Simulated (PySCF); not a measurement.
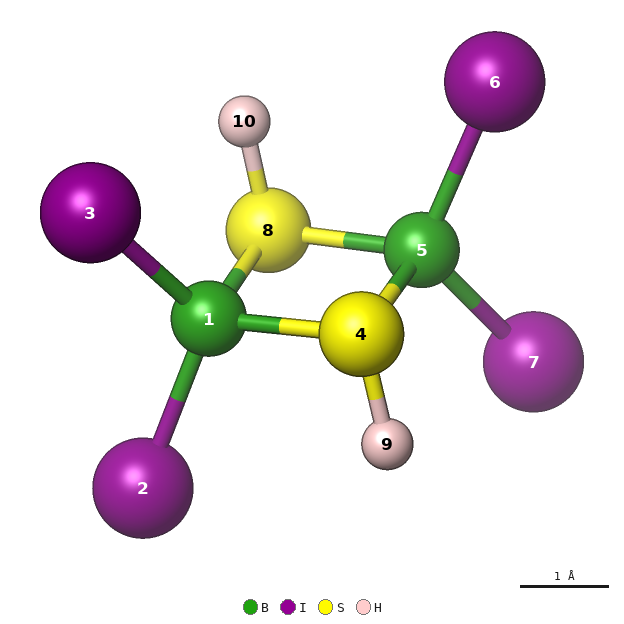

Orthographic view. Atoms fade into the background with distance from the viewer. The geometry was computed by an optimisation with PBE0-D3(BJ)/def2-SVP. No frequency run is at hand to confirm it as a minimum.

Write a Z-matrix (Å, degrees) in the order of the atom numbers, with these reference atoms: 2 to 1; 3 to 1, 2; 4 to 1, 3, 2; 5 to 4, 1, 3; 6 to 5, 4, 1; 7 to 5, 4, 1; 8 to 5, 4, 1; 9 to 4, 5, 8; 10 to 8, 5, 4.

```
B  
I    1   2.190
I    1   2.190   2   116.5
S    1   1.982   3   110.0   2  -128.0
B    4   1.981   1    84.1   3  -117.1
I    5   2.190   4   109.9   1   116.9
I    5   2.190   4   111.5   1  -112.3
S    5   1.981   4    95.9   1     1.6
H    4   1.355   5    98.3   8    99.2
H    8   1.355   5    98.0   4    95.8
```

Cost: the PBE0-D3(BJ)/def2-SVP geometry optimisation behind this (10 atoms in its input) took 3.4 min of wall time on one thread of Arm Neoverse V1, with a peak memory of 1.1 GiB. The host was shared with other jobs, which can slow a run.
